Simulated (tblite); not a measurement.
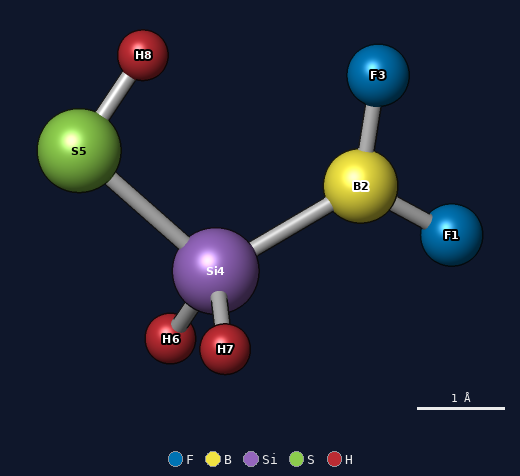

Figure 1. The input geometry (ball-and-stick view, seen at a tilt; atoms are numbered from 1 in the order of the input). Bond lengths as drawn: B–F 1.32 Å, B–Si 1.98 Å, H–S 1.33 Å, H–Si 1.46 to 1.47 Å and S–Si 2.15 Å.

**Energy and gradient calculation of BSiH3SF2**

The run: energy and gradient calculation of BSiH3SF2, multiplicity 3, SMILES FB(F)[SiH2]S. Method and program: GFN2-xTB, R-SCC (tblite 0.8.0).

The geometry is that of the parent species in another charge or spin state. The geometry comes from this level: GFN2-xTB.

Input file (script.py)
```python
# GFN2-xTB energy and gradient
import json
import numpy as np
from tblite.interface import Calculator
from tblite.interface import symbols_to_numbers

geometry = """
F     -0.913850    -1.720560     1.537810
B     -0.320330    -1.170160     0.498930
F      0.043530    -2.061460    -0.403940
Si    -0.005890     0.775260     0.347050
S      0.565090     1.272670    -1.669300
H     -1.180690     1.603900     0.612490
H      1.078160     1.258870     1.206870
H      0.733990     0.041480    -2.129900
"""
lines = [l.split() for l in geometry.strip().splitlines()]
symbols = [l[0] for l in lines]
numbers = np.array(symbols_to_numbers(symbols))
positions = np.array([l[1:4] for l in lines], float) / 0.5291772

calc = Calculator("GFN2-xTB", numbers, positions, charge=0, uhf=2)
calc.set("verbosity", 0)
calc.set("accuracy", 0.1)
wfn = calc.singlepoint()

print(f"total energy: {wfn.get('energy') * 2625.4996:.8f} kJ/mol")
eps = np.atleast_2d(wfn.get("orbital-energies")) * 27.211386
occ = np.atleast_2d(wfn.get("orbital-occupations"))
filled = occ.sum(axis=0) if eps.shape[0] == 1 else occ[0]
homo = np.nonzero(filled > 0.5)[0].max()
print("  MO   occupation   energy/eV")
for i in range(max(0, homo - 4), min(eps.shape[1], homo + 5)):
    print(f"{i + 1:4d} {filled[i]:10.4f} {eps[0, i]:12.4f}")
mu = wfn.get("dipole") * 2.541746
print(f"Dipole moment: {np.linalg.norm(mu):.4f} D, components " + " ".join(f"{c:.4f}" for c in mu))
q = wfn.get("charges")
g = wfn.get("gradient")
print("atom     charge      dE/dx        dE/dy        dE/dz   (Eh/bohr)")
for i, s in enumerate(symbols):
    print(f"{s:<2}{i + 1:<3} {q[i]:9.4f} {g[i, 0]:12.7f} {g[i, 1]:12.7f} {g[i, 2]:12.7f}")
print(f"gradient norm {np.linalg.norm(g):.6f} Eh/bohr")
out = {k: np.asarray(wfn.get(k)).tolist() for k in ("energy", "gradient", "charges", "dipole", "orbital-energies", "orbital-occupations")}
out.update(symbols=symbols, positions=(positions * 0.529177210903).tolist())
json.dump(out, open("results.json", "w"))
```

Run as:
```bash
python script.py
```

What the program printed
```
total energy: -45097.19193940 kJ/mol
  MO   occupation   energy/eV
  12     2.0000     -12.5799
  13     2.0000     -12.1274
  14     1.8883     -11.2223
  15     1.1117     -11.1151
  16     1.0000      -7.2022
  17     0.0000      -5.9536
  18     0.0000      -5.1876
  19     0.0000      -4.5618
  20     0.0000      -4.2379
Dipole moment: 1.8450 D, components 0.6654 1.6807 0.3694
atom     charge      dE/dx        dE/dy        dE/dz   (Eh/bohr)
F 1     -0.2739    0.0127093    0.0009506   -0.0268168
B 2      0.3726   -0.0046307   -0.0301943    0.0082145
F 3     -0.2732   -0.0114543    0.0141418    0.0262642
Si4      0.4016    0.0136762    0.0313091   -0.0125054
S 5     -0.3089   -0.0026209   -0.0001556    0.0107422
H 6     -0.0618    0.0028536   -0.0075213   -0.0026458
H 7     -0.0310   -0.0079047   -0.0081866   -0.0032261
H 8      0.1746   -0.0026284   -0.0003438   -0.0000267
gradient norm 0.067586 Eh/bohr
```

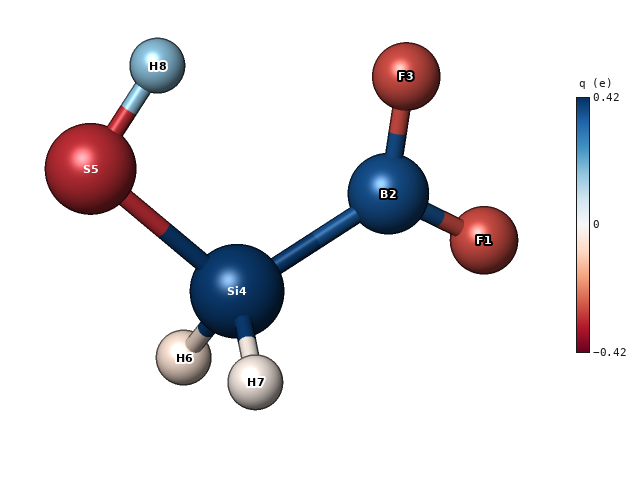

Figure 2. Mulliken charges, as the colour of each atom (ball-and-stick view, seen at a tilt; atoms are numbered from 1 in the order of the input). By element: F −0.27, B +0.37, Si +0.40, S −0.31 and H −0.06 to +0.17 e.

Results in brief

```csv
quantity,value
outcome,converged
total energy,−17.176614 hartree
basis functions,33
largest force,1.871 eV/Å
dipole moment,1.84 D
hardware,"1 thread of Intel Xeon @ 2.50GHz (Skylake/Cascade Lake), 189 GiB of memory available, shared host"
peak memory,0.066 GiB
```

Notes

The record of the run, not the program, notes: no spin polarisation.

Time and hardware: the tblite run behind this (8 atoms in its input) needed 0.5 s of wall time on one thread of Intel Xeon at 2.5 GHz (Skylake/Cascade Lake). The machine was shared with other jobs, which can slow a run.
